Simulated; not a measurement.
# States layer by layer in two layers of Mo₂CO₂ MXene

The density of states of two layers of Mo₂CO₂ MXene, projected onto the atoms of each layer (LDA, 24 × 24 k-points in the plane). Symbols along the top name the layers, the dashed line is the Fermi level. The brightest or darkest 1 % of values share one colour.

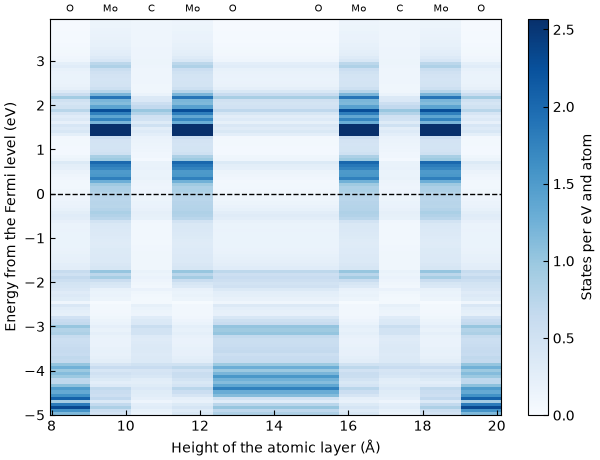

Within 1 eV of the Fermi level the Mo layers at 9.6, 11.8, 16.3 and 18.5 Å have the most states, 0.92 per eV and atom, and the C layers at 10.7 and 17.4 Å the fewest, 0.14. Whether such a sheet can be made isn't tested here.

Unless a measurement is named, the values are calculated.

Measured cost: 90 s on 2 threads of Arm Neoverse V1, shared host (SCF and DOS, LDA, Mo2CO2, 10 atoms, k-mesh 24×24×1, cutoff 420 eV).
